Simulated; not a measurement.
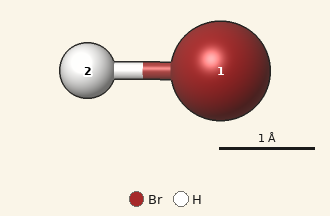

*The structure (ball-and-stick view, seen on its broad side; atoms are numbered from 1 in the order of the input).*

**HBr: single-point calculation**

The run: single-point calculation of HBr, multiplicity 3. Method and program: PBE/STO-3G, UKS.

The geometry is that of the parent species in another charge or spin state. The geometry comes from this level: GFN2-xTB.

The input:
```yaml
crystal:
  periodic: [false, false, false]
  atoms:
    - {symbol: Br, position_ang: [-0.594900, 0.214950, -0.300840]}
    - {symbol: H, position_ang: [0.594900, -0.214950, 0.300840]}
basis:
  gaussian: {orbitals: STO-3G}
magnetization: {spin_polarized: true, initial_magnetization: 2}
hamiltonian: {xc: pbe}
accuracy: high
```

Hardware: 1 thread of Arm Neoverse V1, 24 GiB of memory available, shared host.

Command:
```bash
dft run input.yaml --threads 1 --pin off --max-ram 2610MiB --events-out events.jsonl --progress --plain --runs-dir runs
```

Output:
```
Functional definition: PBE
  name "PBE"
  parameter kappa = 0.804
  parameter beta = 0.06672455060314922
  exchange = pbe_x(kappa = kappa, mu = beta*pi^2/3)
  correlation = pbe_c(beta = beta)
211 factors; integrals over basis functions are off by at most 9.3e-9 eV
mean field evaluation 1: about -69274.1308 eV, gradient 5.8e0 eV
mean field evaluation 2: about -69274.5446 eV, gradient 8.5e-1 eV
mean field evaluation 4: about -69274.5393 eV, gradient 6.6e-2 eV
mean field evaluation 8: about -69274.5393 eV, gradient 3.6e-2 eV
mean field evaluation 16: about -69274.5533 eV, gradient 3.3e-1 eV
mean field evaluation 32: about -69274.5393 eV, gradient 2.3e-8 eV
mean field -69274.53929665 eV, -2545.7923631826 hartree, gradient 2.3e-8 eV, S^2 2.000000; 1 other end points of the search recorded, 0 dependent functions left out
reference -69274.53929794 eV, -2545.7923632300 hartree; 19, 17 occupied and 0, 2 virtual orbitals, 211 factors
Total energy: -69274.53929794 eV, -2545.7923632300 hartree
```

Results in brief:

| quantity | value |
| --- | --- |
| outcome | converged |
| total energy | −2545.792363 hartree |
| basis functions | 19 |
| ⟨S²⟩ | 2.000 |
| SCF solution under orbital rotations | stable |
| wall time | 1.5 s |
| peak memory | 0.095 GiB |
